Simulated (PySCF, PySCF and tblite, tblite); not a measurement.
# C₇H₅F₃Se: telling isomers apart by computed NMR, part 2 of 4

PySCF and tblite. Atoms count from 0. The steps go on from the part before.

### 8 Single-point energy, isomer B, conformer 1: PBE0/def2-SVP in acetonitrile

What the job is given:

```
{"job": {"xc": "PBE0", "basis": "def2-SVP", "solvent": "acetonitrile", "kind": "sp"}, "charge": 0, "multiplicity": 1}
C      2.918324     0.115618     0.039553
C      1.582729     0.203272    -0.010434
C      0.778794     1.375175    -0.294656
C     -0.530080     1.025271    -0.244014
Se    -1.981729     2.189344    -0.540365
C     -0.605763    -0.403272     0.076874
C     -1.871557    -1.168239     0.215830
F     -2.665496    -0.681930     1.194251
F     -2.623154    -1.129910    -0.905436
F     -1.669991    -2.460088     0.495821
C      0.641389    -0.891047     0.216130
H      3.543113     0.973510    -0.141692
H      3.412406    -0.814790     0.261924
H      1.175849     2.349333    -0.507601
H     -3.031524     1.227435    -0.318954
H      0.919089    -1.900738     0.451360
```

What it wrote:

```text
coarse grid: 71856 points
cycle   1  E = -2969.0437121816  dE =  1.098e+00  |g| = 9.249e-01  |ddm| = 4.983e+00
cycle   2  E = -2968.8780157390  dE =  1.657e-01  |g| = 1.360e+00  |ddm| = 1.953e+00
cycle   3  E = -2969.1993710564  dE = -3.214e-01  |g| = 1.138e-01  |ddm| = 1.266e+00
cycle   4  E = -2969.2014278231  dE = -2.057e-03  |g| = 7.276e-02  |ddm| = 1.960e-01
cycle   5  E = -2969.2027679110  dE = -1.340e-03  |g| = 1.532e-02  |ddm| = 8.529e-02
cycle   6  E = -2969.2028230982  dE = -5.519e-05  |g| = 4.403e-03  |ddm| = 1.911e-02
cycle   7  E = -2969.2028276053  dE = -4.507e-06  |g| = 1.366e-03  |ddm| = 5.223e-03
final grid: 153208 points
cycle   8  E = -2969.2028325973  dE =  6.409e-07  |g| = 2.137e-03  |ddm| = 4.363e-03
cycle   9  E = -2969.2028306130  dE =  1.984e-06  |g| = 3.483e-03  |ddm| = 5.657e-03
cycle  10  E = -2969.2028337615  dE = -3.148e-06  |g| = 1.801e-04  |ddm| = 3.500e-03
cycle  11  E = -2969.2028337682  dE = -6.749e-09  |g| = 2.914e-05  |ddm| = 1.839e-04
cycle  12  E = -2969.2028337684  dE = -2.046e-10  |g| = 1.109e-05  |ddm| = 4.129e-05
converged SCF energy = -2969.2028337684
```

Run time: 15 s. Hardware: 1 thread of Arm Neoverse V2, shared host; peak memory 0.94 GiB.

Key values: HOMO -6.16 eV, LUMO -2.31 eV; dipole 3.86 D.

### 9 The ensemble, isomer B: properties at KT2/pcSseg-1 in acetonitrile

What the job is given:

```
{"job": {"study": "conf", "smiles": "C=C1C=C([SeH])C(C(F)(F)F)=C1", "search": {"seed": 2086, "n_embed": 60, "ff_keep": 14, "window": 2.5, "nmax": 2, "temps": [250, 298.15, 350], "t_ref": 298.15, "order": 0.002}, "level": {"nmr": {"xc": "KT2", "basis": "pcSseg-1", "solvent": "acetonitrile"}, "sp": {"xc": "PBE0", "basis": "def2-SVP", "solvent": "acetonitrile"}}, "kind": "conf"}, "charge": 0, "multiplicity": 1}
C      2.918324     0.115618     0.039553
C      1.582729     0.203272    -0.010434
C      0.778794     1.375175    -0.294656
C     -0.530080     1.025271    -0.244014
Se    -1.981729     2.189344    -0.540365
C     -0.605763    -0.403272     0.076874
C     -1.871557    -1.168239     0.215830
F     -2.665496    -0.681930     1.194251
F     -2.623154    -1.129910    -0.905436
F     -1.669991    -2.460088     0.495821
C      0.641389    -0.891047     0.216130
H      3.543113     0.973510    -0.141692
H      3.412406    -0.814790     0.261924
H      1.175849     2.349333    -0.507601
H     -3.031524     1.227435    -0.318954
H      0.919089    -1.900738     0.451360
```

What it wrote:

```text
conformer  sym    E(xTB)   E(DFT)   G(298.15 K)  weight  dipole/D
    1     Cs      0.000    0.000    0.000   1.0000    3.857

mean shielding (ppm) by class
class atoms           250 K   298.15 K      350 K
  0 C  0             56.191     56.191     56.191
  1 C  1             40.688     40.688     40.688
  2 C  2             68.475     68.475     68.475
  3 C  3             52.534     52.534     52.534
  4 Se 4            1746.12    1746.12    1746.12
  5 C  5             55.194     55.194     55.194
  6 C  6             53.567     53.567     53.567
  7 F  7,8,9        230.282    230.282    230.282
  8 C  10            61.438     61.438     61.438
  9 H  11            25.202     25.202     25.202
 10 H  12            25.108     25.108     25.108
 11 H  13            25.108     25.108     25.108
 12 H  14            27.226     27.226     27.226
 13 H  15            24.733     24.733     24.733
```

The search (ETKDG and KDG, UFF, GFN2-xTB) embedded 60 structures, kept 1 distinct ones after the force field and 1 after xTB; 1 was carried on (window 2.5 kcal/mol at the search's own energies). Energies: PBE0/def2-SVP in acetonitrile with D3(BJ).

The conformers at 298 K:

| no. | group | mirror pair | ΔE xTB | ΔE DFT | ΔG | weight (%) | μ (D) | C2–C3–Se4–H14 (°) | A, B, C (GHz) |
| --- | --- | --- | --- | --- | --- | --- | --- | --- | --- |
| 1 | Cs | no | 0.00 | 0.00 | 0.00 | 100.0 | 3.86 | -179 | 0.85, 0.75, 0.43 |

Energies in kcal/mol. ΔG holds xTB vibrations and rotation, symmetry numbers and mirror pairs.

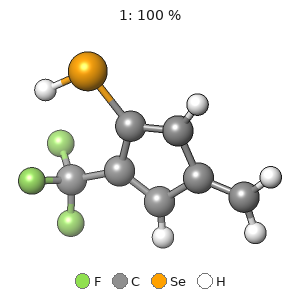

The one conformer.

Shifts against references run at the same level (¹H TMS 31.60, ¹³C TMS 186.5 ppm of shielding), by class of atoms, at 298 K:

```csv
atoms,environment,average
C1,fully substituted alkene carbon,145.8
C3,fully substituted alkene carbon,133.9
C6,CF3 carbon,132.9
C5,fully substituted alkene carbon,131.3
C0,terminal =CH2 carbon,130.3
C10,alkene CH,125.0
C2,alkene CH,118.0
H15,hydrogen on an alkene CH,6.86
H12,hydrogen on a terminal =CH2 carbon,6.49
H13,hydrogen on an alkene CH,6.49
H11,hydrogen on a terminal =CH2 carbon,6.39
H14,hydrogen on a selenium bonded to C,4.37
Se4,"selenium bonded to C, H",1746 (σ)
"F7, F8, F9",fluorine of a CF3 group,230.3 (σ)
```

Effective distances for nuclear Overhauser effects, ⟨r⁻⁶⟩^(−1/6) over all pairs of two classes (Å): H11···H12 1.84; H12···H15 2.73; H11···H13 2.76; H11···H15 3.94; H12···H13 3.95.

### 10 GFN2-xTB relaxation, isomer C, conformer 1

What the job is given:

```
{"job": {"xc": "GFN2-xTB", "basis": "xTB", "kind": "relax"}, "charge": 0, "multiplicity": 1}
C      2.000200     0.201200     1.078000
C      1.017700    -0.255400     0.282500
C      1.046800    -1.539600    -0.403800
C     -0.096500    -1.629700    -1.092600
C     -0.903800    -0.437900    -0.852800
Se    -2.636600    -0.180600    -1.666600
C     -0.246000     0.395900    -0.044000
C     -0.679000     1.748000     0.474600
F     -0.727600     1.711000     1.852800
F     -1.935600     2.103800     0.001900
F      0.226700     2.697900     0.069500
H      2.883900    -0.383400     1.246600
H      1.898000     1.168200     1.573800
H      1.829300    -2.278900    -0.390000
H     -0.376200    -2.471500    -1.701000
H     -3.309000    -0.840100    -0.440300
```

What it wrote:

```text
step      E/eV     max force
  0    -947.97162    2.010
  1    -948.12889    1.106
  2    -948.22170    0.720
  3    -948.24189    0.396
  4    -948.24918    0.177
  5    -948.25335    0.166
  6    -948.25971    0.156
  7    -948.26175    0.120
  8    -948.26325    0.090
  9    -948.26410    0.073
 10    -948.26493    0.088
 11    -948.26577    0.075
 12    -948.26655    0.062
 13    -948.26714    0.050
 14    -948.26761    0.079
 15    -948.26806    0.087
 16    -948.26851    0.073
 17    -948.26900    0.068
 18    -948.26963    0.067
 19    -948.27050    0.084
 20    -948.27163    0.088
 21    -948.27279    0.099
 22    -948.27374    0.115
 23    -948.27482    0.130
 24    -948.27698    0.166
 25    -948.28106    0.245
 26    -948.28843    0.319
 27    -948.30071    0.410
 28    -948.29632    0.467
 29    -948.32343    0.574
 30    -948.33466    0.346
 31    -948.35009    0.343
 32    -948.37847    0.500
 33    -948.40136    0.278
 34    -948.41491    0.260
 35    -948.42037    0.577
 36    -948.44020    0.397
 37    -948.44929    0.336
 38    -948.46527    0.273
 39    -948.47027    0.174
 40    -948.47774    0.122
 41    -948.48397    0.119
 42    -948.48574    0.122
 43    -948.48867    0.135
 44    -948.49142    0.126
 45    -948.49412    0.105
 46    -948.49632    0.121
 47    -948.49879    0.127
 48    -948.50123    0.105
 49    -948.50291    0.127
 50    -948.50406    0.122
 51    -948.50527    0.100
 52    -948.50673    0.067
 53    -948.50756    0.053
 54    -948.50843    0.053
 55    -948.50886    0.061
 56    -948.50928    0.068
 57    -948.50979    0.062
 58    -948.51035    0.047
 59    -948.51083    0.052
 60    -948.51126    0.050
 61    -948.51171    0.054
 62    -948.51216    0.048
 63    -948.51254    0.048
 64    -948.51282    0.039
 65    -948.51282    0.039
 66    -948.51292    0.034
 67    -948.51323    0.033
 68    -948.51331    0.036
 69    -948.51351    0.029
 70    -948.51367    0.037
 71    -948.51384    0.037
 72    -948.51402    0.033
 73    -948.51418    0.031
 74    -948.51432    0.034
 75    -948.51448    0.036
 76    -948.51466    0.042
 77    -948.51483    0.035
 78    -948.51495    0.037
 79    -948.51506    0.032
 80    -948.51518    0.033
 81    -948.51536    0.039
 82    -948.51554    0.031
 83    -948.51569    0.028
 84    -948.51583    0.030
 85    -948.51598    0.029
 86    -948.51615    0.034
 87    -948.51628    0.026
 88    -948.51638    0.029
 89    -948.51646    0.026
 90    -948.51655    0.024
 91    -948.51663    0.026
 92    -948.51669    0.022
 93    -948.51676    0.019
 94    -948.51682    0.018
 95    -948.51688    0.018
 96    -948.51693    0.017
 97    -948.51697    0.016
 98    -948.51701    0.016
 99    -948.51705    0.017
100    -948.51710    0.014
101    -948.51714    0.014
102    -948.51716    0.013
103    -948.51718    0.011
104    -948.51720    0.011
105    -948.51722    0.012
106    -948.51724    0.013
107    -948.51727    0.012
108    -948.51728    0.007
109    -948.51729    0.005
110    -948.51729    0.005
111    -948.51730    0.006
112    -948.51730    0.008
113    -948.51732    0.009
114    -948.51733    0.008
115    -948.51734    0.010
116    -948.51735    0.012
117    -948.51736    0.010
118    -948.51737    0.007
119    -948.51738    0.006
120    -948.51738    0.005
121    -948.51739    0.004
122    -948.51739    0.005
123    -948.51739    0.004
```

The energy fell by 0.546 eV, and the atoms moved 0.43 Å (root mean square).

### 11 Shieldings, isomer C, conformer 1: KT2/pcSseg-1 in acetonitrile

What the job is given:

```
{"job": {"xc": "KT2", "basis": "pcSseg-1", "solvent": "acetonitrile", "kind": "nmr", "pop": false}, "charge": 0, "multiplicity": 1}
C      2.014093     0.299007     0.995586
C      1.042331    -0.264553     0.267670
C      1.113683    -1.539620    -0.436468
C     -0.062160    -1.761672    -1.042384
C     -0.962023    -0.646072    -0.766878
Se    -2.685587    -0.718024    -1.499928
C     -0.301373     0.254686     0.015606
C     -0.748644     1.547597     0.578696
F     -0.752007     1.558055     1.928756
F     -1.995786     1.896208     0.208346
F      0.042419     2.578310     0.215853
H      2.966863    -0.189278     1.109456
H      1.890079     1.246715     1.490373
H      1.984718    -2.166313    -0.442976
H     -0.348177    -2.606274    -1.644288
H     -3.206028     0.520174    -0.988831
```

What it wrote:

```text
coarse grid: 71856 points
cycle   1  E = -2988.3770141133  dE =  8.770e-01  |g| = 1.158e+00  |ddm| = 4.514e+00
cycle   2  E = -2987.9752450733  dE =  4.018e-01  |g| = 1.924e+00  |ddm| = 2.184e+00
cycle   3  E = -2988.5706251219  dE = -5.954e-01  |g| = 1.795e-01  |ddm| = 1.559e+00
cycle   4  E = -2988.5709482164  dE = -3.231e-04  |g| = 1.576e-01  |ddm| = 3.472e-01
cycle   5  E = -2988.5776169887  dE = -6.669e-03  |g| = 3.794e-02  |ddm| = 2.174e-01
cycle   6  E = -2988.5779872585  dE = -3.703e-04  |g| = 1.504e-02  |ddm| = 5.526e-02
cycle   7  E = -2988.5780388909  dE = -5.163e-05  |g| = 6.694e-03  |ddm| = 2.003e-02
cycle   8  E = -2988.5780500364  dE = -1.115e-05  |g| = 1.110e-03  |ddm| = 6.258e-03
cycle   9  E = -2988.5780502995  dE = -2.631e-07  |g| = 6.014e-04  |ddm| = 1.772e-03
final grid: 153208 points
cycle  10  E = -2988.5780727308  dE =  1.213e-07  |g| = 1.059e-03  |ddm| = 3.791e-03
cycle  11  E = -2988.5780717581  dE =  9.727e-07  |g| = 2.187e-03  |ddm| = 2.991e-03
cycle  12  E = -2988.5780729741  dE = -1.216e-06  |g| = 3.003e-04  |ddm| = 2.117e-03
cycle  13  E = -2988.5780729960  dE = -2.194e-08  |g| = 5.557e-05  |ddm| = 3.159e-04
cycle  14  E = -2988.5780729968  dE = -7.553e-10  |g| = 1.203e-05  |ddm| = 6.212e-05
converged SCF energy = -2988.5780729968

GIAO shielding tensors (ppm)
atom      isotropic    diamagn.    paramagn.     s11        s22        s33       span
  0 C       63.422     253.261    -189.839    -12.154     37.756    164.663    176.817
  1 C       41.023     256.212    -215.189    -47.319     34.367    136.021    183.340
  2 C       60.005     249.761    -189.756    -28.242     64.345    143.911    172.153
  3 C       57.109     250.991    -193.881    -26.976     62.832    135.472    162.449
  4 C       41.258     257.642    -216.384    -29.287     24.208    128.853    158.140
  5 Se    1705.223    3000.082   -1294.858   1259.210   1682.058   2174.402    915.192
  6 C       72.697     263.825    -191.129      5.152     83.752    129.186    124.034
  7 C       51.172     241.698    -190.525     47.392     49.236     56.890      9.498
  8 F      211.737     477.671    -265.934    129.917    197.533    307.760    177.843
  9 F      248.254     475.707    -227.453    176.518    234.307    333.936    157.418
 10 F      213.257     477.581    -264.323    132.779    198.642    308.351    175.572
 11 H       25.265      28.201      -2.936     23.324     24.071     28.400      5.076
 12 H       25.269      31.019      -5.750     22.524     23.223     30.060      7.535
 13 H       24.919      31.475      -6.556     23.204     25.031     26.522      3.317
 14 H       25.133      31.316      -6.184     22.301     24.805     28.291      5.990
 15 H       26.407      29.262      -2.856     15.571     25.660     37.988     22.417
```

Wall time 28 s (1 thread of Arm Neoverse V2, shared host); peak memory 1.2 GiB.

Key values: HOMO -5.55 eV, LUMO -3.13 eV; dipole 2.48 D.

### 12 Single-point energy, isomer C, conformer 1: PBE0/def2-SVP in acetonitrile

The job, as its differences from that of step 11:

```diff
@@ -1,2 +1,2 @@
-{"job": {"xc": "KT2", "basis": "pcSseg-1", "solvent": "acetonitrile", "kind": "nmr", "pop": false}, "charge": 0, "multiplicity": 1}
+{"job": {"xc": "PBE0", "basis": "def2-SVP", "solvent": "acetonitrile", "kind": "sp"}, "charge": 0, "multiplicity": 1}
 C      2.014093     0.299007     0.995586
```

What it wrote:

```text
coarse grid: 71856 points
cycle   1  E = -2969.0551900788  dE =  1.092e+00  |g| = 9.008e-01  |ddm| = 5.007e+00
cycle   2  E = -2968.9352126542  dE =  1.200e-01  |g| = 1.264e+00  |ddm| = 1.797e+00
cycle   3  E = -2969.2022275904  dE = -2.670e-01  |g| = 8.036e-02  |ddm| = 1.113e+00
cycle   4  E = -2969.2031096777  dE = -8.821e-04  |g| = 5.062e-02  |ddm| = 1.364e-01
cycle   5  E = -2969.2037344046  dE = -6.247e-04  |g| = 1.146e-02  |ddm| = 6.619e-02
cycle   6  E = -2969.2037654719  dE = -3.107e-05  |g| = 3.824e-03  |ddm| = 1.625e-02
cycle   7  E = -2969.2037689217  dE = -3.450e-06  |g| = 1.352e-03  |ddm| = 5.302e-03
final grid: 153208 points
cycle   8  E = -2969.2037693998  dE =  9.434e-07  |g| = 2.327e-03  |ddm| = 4.689e-03
cycle   9  E = -2969.2037658366  dE =  3.563e-06  |g| = 4.280e-03  |ddm| = 6.866e-03
cycle  10  E = -2969.2037708378  dE = -5.001e-06  |g| = 2.308e-04  |ddm| = 4.534e-03
cycle  11  E = -2969.2037708497  dE = -1.194e-08  |g| = 3.372e-05  |ddm| = 2.762e-04
cycle  12  E = -2969.2037708500  dE = -2.692e-10  |g| = 4.411e-06  |ddm| = 3.732e-05
converged SCF energy = -2969.2037708500
```

It took 16 s on 1 thread of Arm Neoverse V2, shared host; peak memory 0.93 GiB.

In short: HOMO -6.43 eV, LUMO -2.29 eV; dipole 2.43 D.

### 13 Boltzmann average, isomer C: properties at KT2/pcSseg-1 in acetonitrile

What the job is given:

```
{"job": {"study": "conf", "smiles": "C=C1C=CC([SeH])=C1C(F)(F)F", "search": {"seed": 2086, "n_embed": 60, "ff_keep": 14, "window": 2.5, "nmax": 2, "temps": [250, 298.15, 350], "t_ref": 298.15, "order": 0.002}, "level": {"nmr": {"xc": "KT2", "basis": "pcSseg-1", "solvent": "acetonitrile"}, "sp": {"xc": "PBE0", "basis": "def2-SVP", "solvent": "acetonitrile"}}, "kind": "conf"}, "charge": 0, "multiplicity": 1}
C      2.014093     0.299007     0.995586
C      1.042331    -0.264553     0.267670
C      1.113683    -1.539620    -0.436468
C     -0.062160    -1.761672    -1.042384
C     -0.962023    -0.646072    -0.766878
Se    -2.685587    -0.718024    -1.499928
C     -0.301373     0.254686     0.015606
C     -0.748644     1.547597     0.578696
F     -0.752007     1.558055     1.928756
F     -1.995786     1.896208     0.208346
F      0.042419     2.578310     0.215853
H      2.966863    -0.189278     1.109456
H      1.890079     1.246715     1.490373
H      1.984718    -2.166313    -0.442976
H     -0.348177    -2.606274    -1.644288
H     -3.206028     0.520174    -0.988831
```

What it wrote:

```text
conformer  sym    E(xTB)   E(DFT)   G(298.15 K)  weight  dipole/D
    1     Cs      0.000    0.000    0.000   1.0000    2.432

mean shielding (ppm) by class
class atoms           250 K   298.15 K      350 K
  0 C  0             63.422     63.422     63.422
  1 C  1             41.023     41.023     41.023
  2 C  2             60.005     60.005     60.005
  3 C  3             57.109     57.109     57.109
  4 C  4             41.258     41.258     41.258
  5 Se 5           1705.223   1705.223   1705.223
  6 C  6             72.697     72.697     72.697
  7 C  7             51.172     51.172     51.172
  8 F  8,9,10       224.416    224.416    224.416
  9 H  11            25.265     25.265     25.265
 10 H  12            25.269     25.269     25.269
 11 H  13            24.919     24.919     24.919
 12 H  14            25.133     25.133     25.133
 13 H  15            26.407     26.407     26.407
```

The search (ETKDG and KDG, UFF, GFN2-xTB) embedded 60 structures, kept 3 distinct ones after the force field and 1 after xTB; 1 was carried on (window 2.5 kcal/mol at the search's own energies). Energies: PBE0/def2-SVP in acetonitrile with D3(BJ).

Conformer by conformer (298 K):

| no. | group | mirror pair | ΔE xTB | ΔE DFT | ΔG | weight (%) | μ (D) | C3–C4–Se5–H15 (°) | A, B, C (GHz) |
| --- | --- | --- | --- | --- | --- | --- | --- | --- | --- |
| 1 | Cs | no | 0.00 | 0.00 | 0.00 | 100.0 | 2.43 | 180 | 1.16, 0.63, 0.44 |

Energies in kcal/mol. ΔG holds xTB vibrations and rotation, symmetry numbers and mirror pairs.

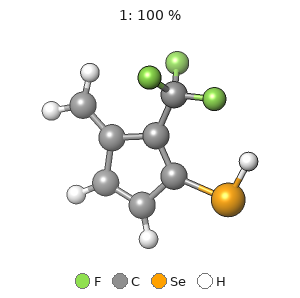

The one conformer.

Shifts against references run at the same level (¹H TMS 31.60, ¹³C TMS 186.5 ppm of shielding), by class of atoms, at 298 K:

```csv
atoms,environment,average
C1,fully substituted alkene carbon,145.4
C4,fully substituted alkene carbon,145.2
C7,CF3 carbon,135.3
C3,alkene CH,129.3
C2,alkene CH,126.5
C0,terminal =CH2 carbon,123.0
C6,fully substituted alkene carbon,113.8
H13,hydrogen on an alkene CH,6.68
H14,hydrogen on an alkene CH,6.46
H11,hydrogen on a terminal =CH2 carbon,6.33
H12,hydrogen on a terminal =CH2 carbon,6.33
H15,hydrogen on a selenium bonded to C,5.19
Se5,"selenium bonded to C, H",1705 (σ)
"F8, F9, F10",fluorine of a CF3 group,224.4 (σ)
```

Effective distances for nuclear Overhauser effects, ⟨r⁻⁶⟩^(−1/6) over all pairs of two classes (Å): H11···H12 1.83; H13···H14 2.66; H11···H13 2.70; H12···H13 3.92.

(Continued in part 3 of 4.)
